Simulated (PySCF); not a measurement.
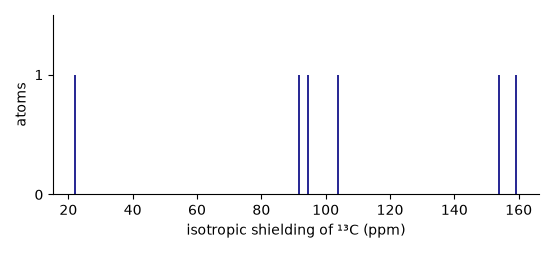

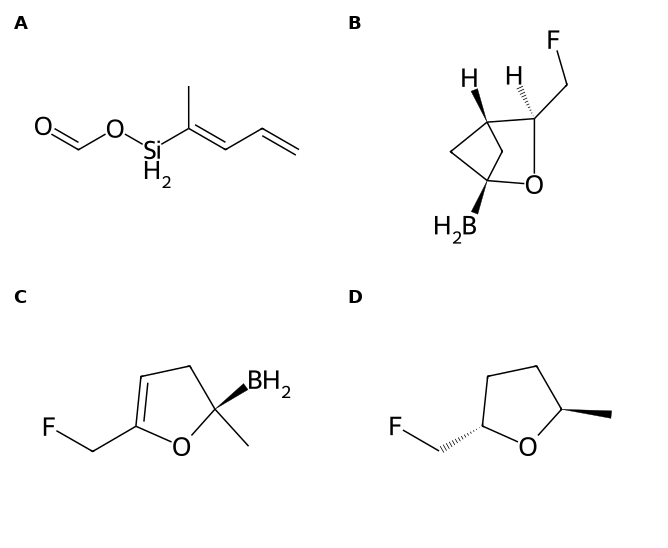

The sticks are computed shieldings of one of the molecules, for one fixed geometry (GFN2-xTB) with near-equal lines merged to their mean. Low shielding means a high chemical shift. Method: GIAO PBE0/pcSseg-1 NMR shielding, non-relativistic, gas phase (PySCF 2.14.0).

### Match the spectrum to a structure.

C, `B[C@]1(C)CC=C(CF)O1`. Its 6 C atoms give lines at 22.1, 91.6, 94.6, 103.7, 153.9, 159.3 ppm.

The geometry is semi-empirical. Around B, Si such bond lengths and angles can be off by a tenth of an ångström or more and by several degrees, and values that hang on the shape move with them.

Timing: 4 timed runs behind this (PBE0/pcSseg-1 NMR shielding; inputs of 19 atoms) needed 53 to 83 s of wall time each, on one thread of Arm Neoverse N1. The hosts were shared with other jobs.
